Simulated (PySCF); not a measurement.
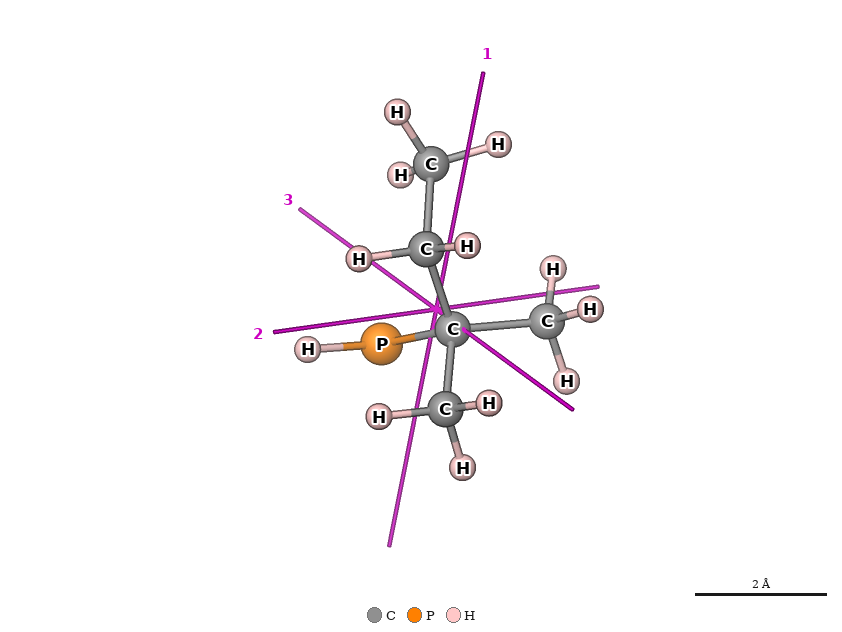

The three principal axes of inertia are drawn and numbered. Atoms fade into the background with distance from the viewer. The species has charge −1 and is a spin singlet. The computed structure is the end point of a GFN2-xTB optimisation. No frequency run is at hand to confirm it as a minimum. Masses are those of the most abundant isotopes; constants are for the rigid equilibrium geometry.

Which line is the a axis (least moment of inertia), which b and which c?

Answer. a is line 1, b is line 3, c is line 2; the moments are 171, 209, 264 u Å².

Classify the rotor and give the rotational constants (MHz).

Answer. An asymmetric top (C1): A = 2950, B = 2417, C = 1913 MHz. Ray's parameter κ is −0.03, midway between the limits.

The TDDFT CAM-B3LYP/def2-SVPD run behind this (18 atoms in its input) took 1.8 min on one thread (processor not recorded).
